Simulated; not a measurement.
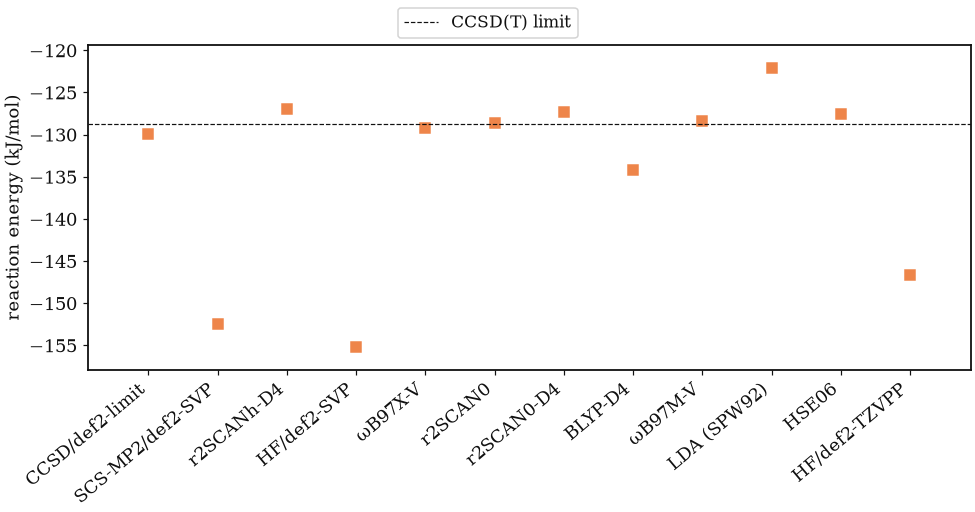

Electronic reaction energy of C₃H₁₀AlB (CCC[BH][AlH2]) + SiH₄O (O[SiH3]) → AlBSiH₆O ([AlH2][BH]O[SiH3]) + C₃H₈ (CCC) (SMILES in brackets) at several levels (functionals in def2-TZVPP unless a basis is named), isolated molecules at PBE0-D4 triple-zeta geometries, minima by their frequencies, no zero-point or thermal terms. The line is frozen-core CCSD(T) at the basis limit (MP2 extrapolated from triple and quadruple zeta, plus CCSD(T) less MP2 in a smaller set). No dispersion term is added to r2SCAN0 and HSE06. The distance of SCS-MP2/def2-SVP and HF/def2-SVP to the limit includes basis error.

What range do the values span, the line included?

From −155.3 kJ/mol (HF/def2-SVP) to −122.1 kJ/mol (LDA (SPW92)).

Which level comes closest to the line (CCSD(T) limit), and which misses most?

Closest r2SCAN0 (−128.7 kJ/mol), against −128.8 kJ/mol; farthest HF/def2-SVP (−155.3 kJ/mol).

Note: one conformer of each flexible molecule.
